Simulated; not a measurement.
H$_{4}$OSi

| atom | x (Å) | y (Å) | z (Å) |
| --- | --- | --- | --- |
| Si | 0.2307 | -0.0149 | 0.0432 |
| O | 0.6271 | -0.1035 | 1.6495 |
| H | -0.0507 | -0.1910 | 2.3168 |
| H | 1.6208 | 0.0449 | -0.3633 |
| H | -0.5294 | 1.1908 | -0.3538 |
| H | -0.4780 | -1.2077 | -0.4738 |

Not at a stationary point (largest force 1.0 eV/Å).

These are results of RKS BHLYP/6-31G*, not measurements.

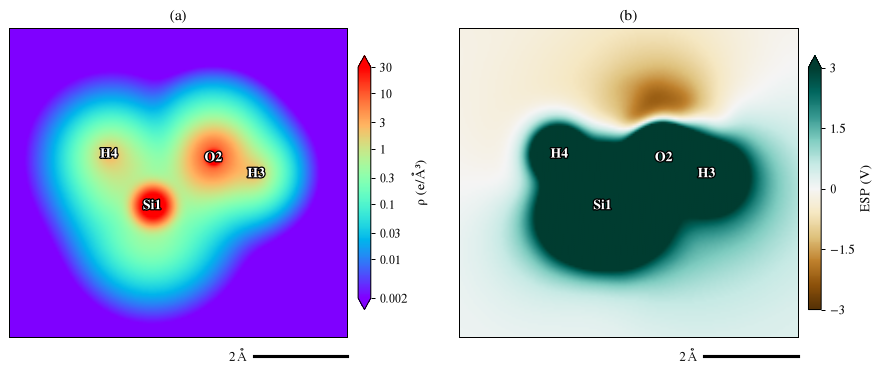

Figure 1. (a) total electron density; (b) electrostatic potential on the plane of atoms O2, Si1 and H4.

### What does the map show?

- Atoms in the plane: Si, O and H.
- Si–O (1.66 Å): the density is about 1.1 e/Å³ at the midpoint.
- O–H (0.96 Å): ρ at the midpoint is about 3.6 e/Å³.
- Si–H (1.45 Å): ρ at the midpoint is about 0.83 e/Å³.
- In this plane, outside the dense part of the molecule, the potential is most negative (−2.2 V) near O2.

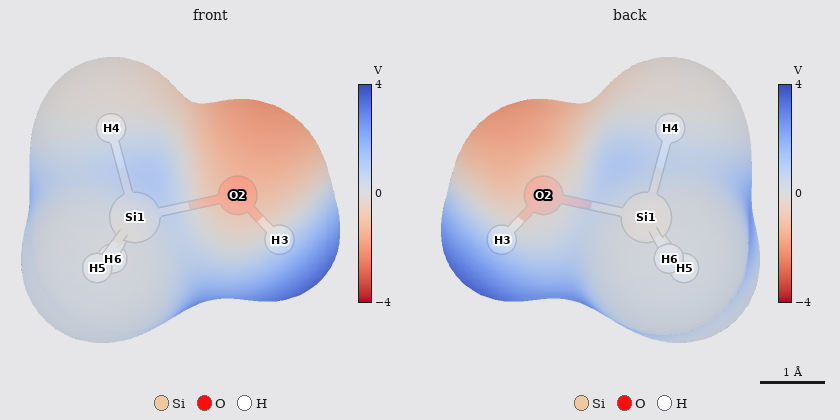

Figure 2. The electrostatic potential painted on the density surface at 0.004 e/bohr³, seen from the front and from behind; red is negative and blue positive.

### Where is the surface potential most negative and most positive?

The most negative region (about −1.9 V, or −44 kcal/mol for a unit charge) lies over O2, the most positive (about +3.3 V, or +76 kcal/mol for a unit charge) over H3. O2 is a likely acceptor of a hydrogen bond.

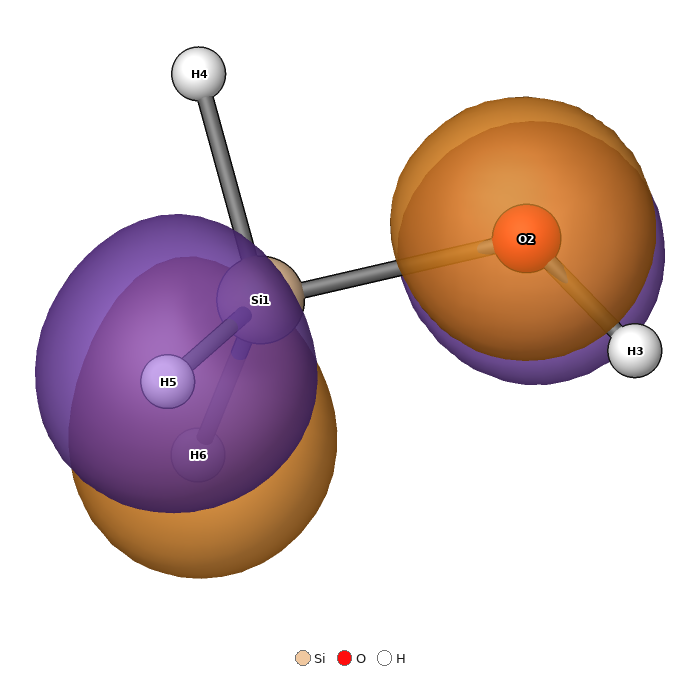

Figure 3. The HOMO at ±0.15 Å⁻³ᐟ² (orange and purple are the two phases), seen across its widest extent.

### Where does this orbital lie, and at what energy?

It lies mainly on O2 (about 45 %), Si1 (about 20 %), H5 (about 15 %) and H6 (about 15 %). Its energy is −10.05 eV.

Run time: the BHLYP/6-31G* relaxation behind this (6 atoms in its input) took 7.7 s (wall time) on one thread of Arm Neoverse V2, with a peak memory of 0.1 GiB. The command was `dft run input.yaml --threads 1 --pin off --max-ram 2048MiB --backend cpu --events-out ev --progress --plain --runs-dir out`. The host was shared, so the time is rough. The program was a development build.
